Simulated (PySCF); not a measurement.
Frequency calculation of SnH$_{3}$ (charge −1)

The run: frequency calculation of SnH$_{3}$, charge −1. Method and program: RKS-based PBE0, Sn def2-TZVPD with ECP28, H def2-TZVPD; non-relativistic Hamiltonian with a scalar-relativistic core potential; density fitting (PySCF 2.14.0).

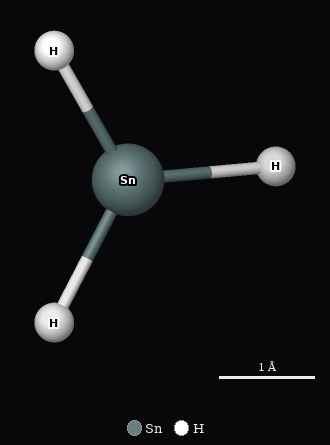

Figure 1. The input geometry (ball-and-stick view, seen at a tilt). Sticks mark near contacts. Bond lengths as drawn: H–Sn 1.69 Å.

### The input
```python
from pyscf import gto, scf, dft
mol = gto.M(atom='''
Sn    -0.000000     0.000000     0.000000
H      1.691216     0.000000     0.000000
H     -0.845608     1.464636     0.000000
H     -0.845608    -1.464636     0.000000''',
    basis={'Sn': 'def2-TZVPD', 'H': 'def2-TZVPD'},
    ecp={'Sn': 'def2-TZVPD'},
    charge=-1, spin=0)
mf = dft.RKS(mol, xc='PBE0')
mf.grids.atom_grid = (75, 302)
aux = {'Sn': 'def2-universal-JKFIT', 'H': 'def2-universal-JKFIT'}
mf = mf.density_fit(auxbasis=aux)
mf.conv_tol = 1e-09
mf.diis_space = 10
mf.max_cycle = 60
mf.verbose = 4
mf.kernel()
```

The script is an equivalent of the set-up of the self-consistent field. The run itself was carried out by a driver, which started from the orbitals of the step before it where there was one and computed the further properties.

Hardware: 2 threads of Arm Neoverse V1, 24 GiB of memory available, shared host.

Launched with:
```bash
OMP_NUM_THREADS=2 python axn.py task.json out
```

### What the program printed
```
init E= -216.04876374792
  HOMO = 0.0430753150552929  LUMO = 0.142717912990689  gap/eV = 2.71141
cycle= 1 E= -216.04876374792  delta_E= 3.13e-13  |g|= 1.93e-07  |ddm|= 5.31e-07
  HOMO = 0.0430753531023509  LUMO = 0.142717928678595  gap/eV = 2.71141
Extra cycle  E= -216.048763747919  delta_E= 6.25e-13  |g|= 2.13e-07  |ddm|= 5.39e-07
converged SCF energy = -216.048763747919
```

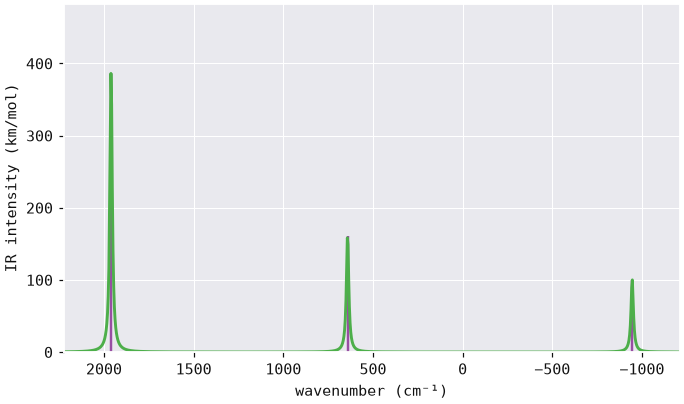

Figure 2. Harmonic infrared spectrum, unscaled: sticks (degenerate modes added up, dark ones marked on the axis) with a Lorentzian envelope of 16 cm⁻¹ full width, scaled to the tallest stick; imaginary modes are drawn at negative wavenumbers. 6 modes from 946i to 1961 cm⁻¹, 1 imaginary beyond 8i (946i cm⁻¹): a first-order saddle point, if the geometry is stationary. The strongest line is at 1960 cm⁻¹ (386 km/mol). All modes, in cm⁻¹ (km/mol): 946i (100), 642 (81), 642 (81), 1960 (193), 1960 (193), 1961 (0.0).

### Results in brief

| quantity | value |
| --- | --- |
| outcome | converged |
| total energy | −216.048764 hartree |
| HOMO | 1.17 eV |
| LUMO | 3.88 eV |
| zero-point energy | 0.016321 hartree |
| wavenumbers, lowest and highest | 946i and 1961 cm⁻¹ |
| wall time | 12 s (CPU time 22 s) |
| peak memory | 0.97 GiB |

### Notes

The highest filled orbital lies above zero: either the extra electron isn't bound at this level, or the self-interaction error of the functional lifts the level.
